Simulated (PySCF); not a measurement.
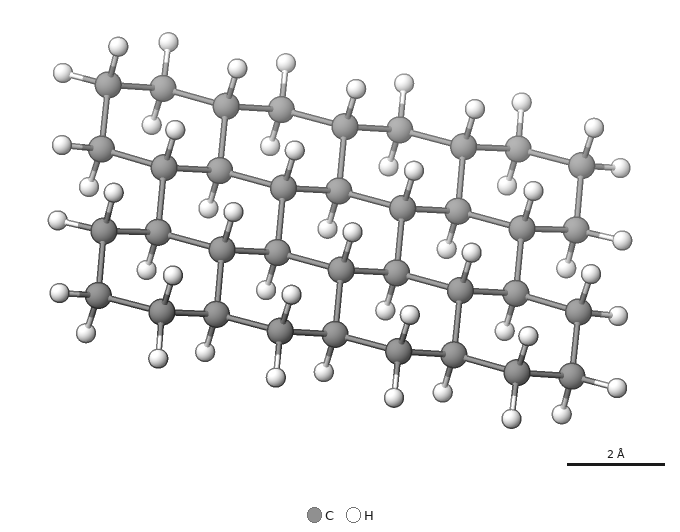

The structure (ball-and-stick view, seen at a tilt). Bond lengths as drawn: C–C 1.52 to 1.54 Å and C–H 1.09 to 1.10 Å.

# Excited-state calculation, with input and output: C$_{36}$H$_{52}$

C$_{36}$H$_{52}$, computed with TDA PBE0/6-31G*, vertical, gas phase, core orbitals frozen in the response, virtual orbitals cut by energy (PySCF 2.14.0).

The geometry comes from this level: GFN2-xTB.

### The input
```
{"job": {"kind": "uv", "basis": "6-31G*", "grid": 1, "kgrid": 0, "vcut": 1.5, "nstates": 6, "ntriplets": 2, "tda": true, "delta": [], "pop": true, "xc": "PBE0"}, "charge": 0, "multiplicity": 1}
C     -1.263472     0.726084    -0.242762
C     -2.525635     1.450628     0.240129
C     -3.793795     0.730618    -0.241998
C     -3.793537    -0.729395     0.240707
C     -2.525676    -1.450113    -0.240948
C     -1.263607    -0.724858     0.241463
C      2.517744     2.906493    -0.237339
C      1.255893     3.614046     0.246706
C      0.000225     2.899049    -0.239732
C      0.000235     1.447220     0.240404
C      1.263851     0.725865    -0.242432
C      2.526100     1.450218     0.240590
C      3.794216     0.729669    -0.240958
C      1.263455    -0.724870     0.242554
C      2.525293    -1.450638    -0.239745
C      3.793646    -0.730412     0.241367
C     -5.031406    -1.492681    -0.241841
C     -5.019534    -2.937195     0.243549
C     -3.764505    -3.644097    -0.245684
C     -2.517979    -2.906229     0.238335
C      0.000093    -1.446264    -0.240394
C     -0.000148    -2.897692     0.240732
C      1.254841    -3.613714    -0.245977
C      2.516988    -2.906957     0.238584
C      5.031848    -1.493568    -0.240823
C      3.764008    -3.644367    -0.244989
C      5.018812    -2.937898     0.245092
C     -1.255295     3.613701     0.247403
C     -2.517251     2.907068    -0.237533
C      5.019528     2.937187    -0.242352
C      3.764331     3.643805     0.246742
C      5.032126     1.492488     0.242828
C     -1.255700    -3.613115    -0.245120
C     -3.763766     3.644528     0.247085
C     -5.019164     2.938536    -0.242397
C     -5.031777     1.493445     0.241244
H     -1.263581     0.725896    -1.339607
H     -2.525892     1.446784     1.336777
H     -3.796089     0.730335    -1.338939
H     -3.795075    -0.728191     1.337565
H     -2.525625    -1.447466    -1.337658
H     -1.264348    -0.722932     1.338263
H      2.518470     2.907935    -1.333894
H      1.255103     3.645801     1.339194
H      1.254338     4.646067    -0.113028
H      0.000200     2.901275    -1.336135
H      0.000004     1.443885     1.337073
H      1.263672     0.725199    -1.339323
H      2.525394     1.446181     1.337227
H      3.796931     0.729539    -1.337820
H      1.263274    -0.722310     1.339422
H      2.523926    -1.447774    -1.336322
H      3.795424    -0.730236     1.338269
H     -5.057975    -1.476059    -1.334182
H     -5.938929    -1.012272     0.123763
H     -5.043360    -2.951815     1.335952
H     -5.910712    -3.455726    -0.117626
H     -3.767467    -3.675646    -1.337975
H     -3.744446    -4.674595     0.116384
H     -2.519732    -2.906786     1.334943
H      0.000522    -1.443642    -1.337026
H      0.000435    -2.899187     1.337154
H      1.253718    -3.645096    -1.338435
H      1.251869    -4.645810     0.113431
H      2.516832    -2.908561     1.335186
H      5.060356    -1.476708    -1.333161
H      5.938947    -1.012700     0.125434
H      3.767210    -3.674878    -1.337399
H      3.744029    -4.675267     0.116061
H      5.042266    -2.951872     1.337433
H      5.909433    -3.457247    -0.115588
H     -1.255041     3.643339     1.339891
H     -1.252889     4.646246    -0.110454
H     -2.518136     2.908763    -1.334187
H      5.043764     2.951481    -1.334674
H      5.909707     3.457184     0.118847
H      3.767136     3.674497     1.339117
H      3.744361     4.674522    -0.114869
H      5.059017     1.475035     1.335245
H      5.939955     1.012548    -0.122891
H     -1.255220    -3.644847    -1.337510
H     -1.252485    -4.645033     0.114416
H     -3.766135     3.675002     1.339458
H     -3.743042     4.675403    -0.114023
H     -5.043424     2.954115    -1.334711
H     -5.909569     3.457704     0.119455
H     -5.059658     1.475112     1.333500
H     -5.938802     1.013681    -0.126320
```

The first line tells a small driver script what to run in PySCF; the rest is the geometry in Å.

Run as:
```bash
OMP_NUM_THREADS=4 python <driver script> task.json out
```

### What the program printed
```
start: PBE on a coarse grid of 64701 points
cycle   1  E = -1401.1773590656  dE =  4.492e+00  |g| = 1.317e+00  |ddm| = 8.630e+00
cycle   2  E = -1400.5740475950  dE =  6.033e-01  |g| = 1.984e+00  |ddm| = 4.887e+00
cycle   3  E = -1401.6854583066  dE = -1.111e+00  |g| = 1.724e-01  |ddm| = 3.240e+00
cycle   4  E = -1401.6923427169  dE = -6.884e-03  |g| = 7.156e-02  |ddm| = 3.927e-01
cycle   5  E = -1401.6935326738  dE = -1.190e-03  |g| = 2.166e-02  |ddm| = 1.090e-01
cycle   6  E = -1401.6936424550  dE = -1.098e-04  |g| = 5.663e-03  |ddm| = 3.091e-02
final grid: 271173 points
cycle   7  E = -1401.6261881774  dE = -1.630e-02  |g| = 6.080e-02  |ddm| = 8.442e-01
cycle   8  E = -1401.6261063577  dE =  8.182e-05  |g| = 6.370e-02  |ddm| = 1.639e-01
cycle   9  E = -1401.6271969805  dE = -1.091e-03  |g| = 5.608e-03  |ddm| = 8.366e-02
cycle  10  E = -1401.6271999163  dE = -2.936e-06  |g| = 2.023e-03  |ddm| = 1.122e-02
cycle  11  E = -1401.6272041082  dE = -4.192e-06  |g| = 6.319e-04  |ddm| = 2.629e-03
cycle  12  E = -1401.6271998623  dE =  4.246e-06  |g| = 9.989e-05  |ddm| = 8.128e-04
converged SCF energy = -1401.6271998623

Static polarisability (au): isotropic 343.685, principal 252.693 373.758 404.605

Singlet excitations
state   eV       nm        f      main configurations
  1   7.3015    169.8   0.03241   H->L 0.98
  2   7.4004    167.5   0.02856   H-1->L 0.97
  3   7.9722    155.5   0.00000   H-2->L 0.68, H-1->L+1 0.28
  4   8.0366    154.3   0.00000   H->L+1 0.90, H-4->L 0.09
  5   8.1961    151.3   0.00000   H-1->L+1 0.30, H->L+2 0.29, H-3->L 0.27
  6   8.4155    147.3   0.00000   H->L+2 0.35, H-1->L+1 0.35, H-2->L 0.21

Triplet excitations (Tamm-Dancoff, eV): 7.2349 7.3270
```

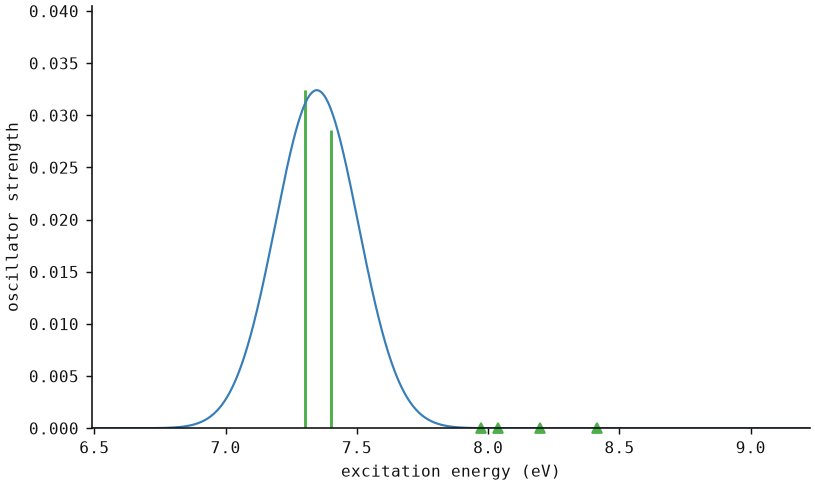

Computed excitations as sticks (degenerate states added up, dark ones marked on the axis), with a Gaussian envelope of 0.35 eV full width at half maximum, scaled to the tallest. Of the 6 states the lowest lies at 7.30 eV (f = 0.032); the strongest line is at 7.30 eV, or 170 nm (f = 0.032).

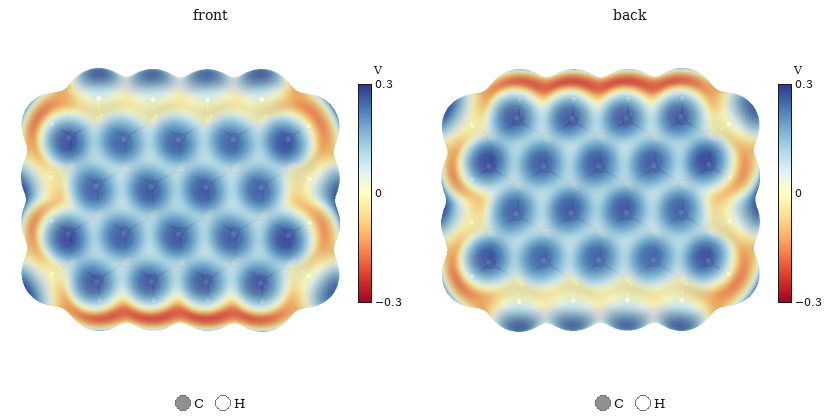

The electrostatic potential painted on the density surface at 0.001 e/bohr³, seen face on and from behind; red is negative and blue positive. The surface potential is weak everywhere (between −0.2 and +0.3 V): the molecule has no strongly electron-rich or electron-poor site. Its dipole moment is zero.

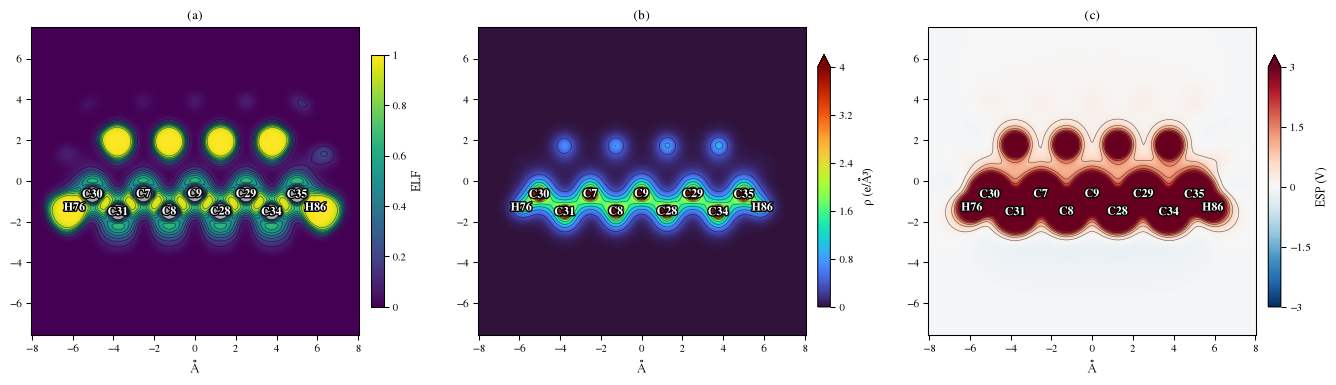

(a) electron localisation function; (b) electron density; (c) molecular electrostatic potential on the plane of atoms C7, C31 and C30. Grey discs, where drawn, cover atomic cores. The potential has no marked negative region in this plane.

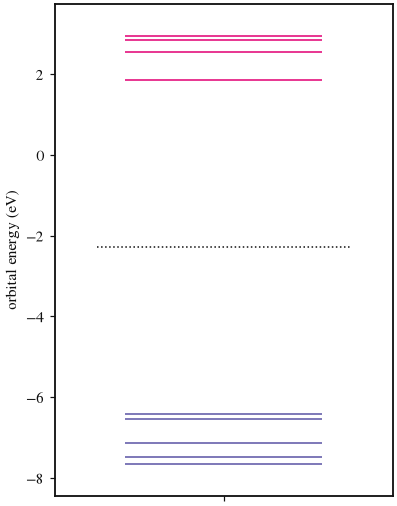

Orbital energies near the frontier; the dotted line parts filled from empty levels, and levels within 0.02 eV of each other stand side by side. Highest filled −6.42 eV, lowest empty 1.85 eV, 8.27 eV apart.

### Key numbers

| quantity | value |
| --- | --- |
| outcome | converged |
| total energy | −1401.627200 hartree |
| HOMO | −6.42 eV |
| LUMO | 1.85 eV |
| dipole moment | 0.00 D |
| mean polarisability | 343.69 a.u. |
| lowest singlet excitation | 7.30 eV |
| hardware | 4 CPU threads, shared host |
| wall time | 60 s (CPU time 3.5 min) |
| peak memory | 2.9 GiB |

Hardware used: 4 threads of Intel Xeon 6975P-C. The machine was shared with other jobs.
